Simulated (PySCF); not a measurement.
Run report: TiH, EPR calculation

The run: EPR calculation of TiH, multiplicity 4. Method and program: UKS HF, def2-TZVP-core on Ti, pcH-1 on H, non-relativistic, mean-field spin-orbit, GIAO (PySCF 2.14.0).

The run did not end well.

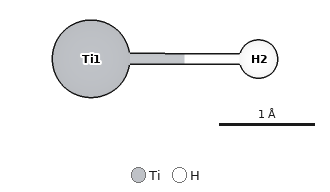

Fig. 1: The input geometry (ball-and-stick view, seen on its broad side; atoms are numbered from 1 in the order of the input). Sticks mark near contacts.

What the run reported:

- outcome: not converged
- total energy: −848.905510 hartree
- ⟨S²⟩: 3.768
- hardware: 1 CPU thread, shared host
- wall time: 7.9 s
- peak memory: 0.34 GiB

What went wrong:

The run did not converge. At least one of its steps failed, so the values that rest on that step are not results.

Input:
```
{"job": {"kind": "epr", "xc": "HF"}, "charge": 0, "multiplicity": 4}
Ti     0.905129    -0.085193     0.008755
H     -0.855419    -0.002527    -0.030985
```

The first line tells a small driver script what to run in PySCF; the rest is the geometry in Å.

Run as:
```bash
OMP_NUM_THREADS=1 python <driver script> task.json out
```

Log:
```
starts in def2-SVP, energy above the lowest (Eh): 0.00000 0.01076 0.01076 0.01076 0.01091
UKS, final grid
  cycle   1  E = -841.44776870  |g| = 1.06e+01
  cycle   2  E = -839.22394583  |g| = 5.19e+00
  cycle   3  E = -845.21624973  |g| = 3.14e+00
  cycle   4  E = -848.78128088  |g| = 5.41e-01
  cycle   5  E = -848.86759735  |g| = 2.70e-01
  cycle   6  E = -848.89839844  |g| = 7.23e-02
  cycle   7  E = -848.90423118  |g| = 2.95e-02
  cycle   8  E = -848.90503432  |g| = 1.18e-02
  cycle   9  E = -848.90545682  |g| = 5.81e-03
  cycle  10  E = -848.90552960  |g| = 2.56e-03
[... 160 cycles left out ...]
  cycle 111  E = -848.90551052  |g| = 2.41e-05
  cycle 112  E = -848.90551052  |g| = 2.40e-05
  cycle 113  E = -848.90551052  |g| = 2.41e-05
  cycle 114  E = -848.90551052  |g| = 2.42e-05
  cycle 115  E = -848.90551052  |g| = 2.39e-05
  cycle 116  E = -848.90551052  |g| = 2.42e-05
  cycle 117  E = -848.90551051  |g| = 3.48e-05
  cycle 118  E = -848.90551050  |g| = 2.67e-05
  cycle 119  E = -848.90551050  |g| = 2.59e-05
  cycle 120  E = -848.90551049  |g| = 3.15e-05
E = -848.90551049 Eh   <S^2> = 3.7675 (exact 3.7500)
```

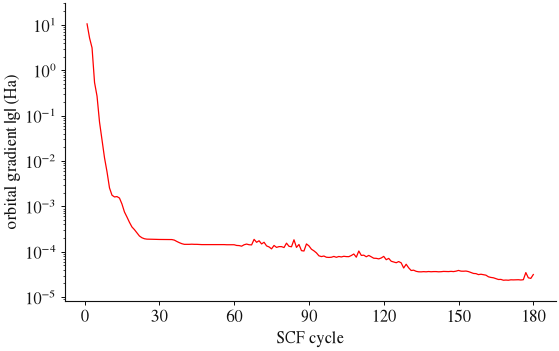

Fig. 2: Convergence of the self-consistent field: orbital gradient |g| against the SCF cycle. All cycles printed in the log are drawn one after another.

Hardware: one thread of Intel Xeon 6975P-C. The machine was shared with other jobs.
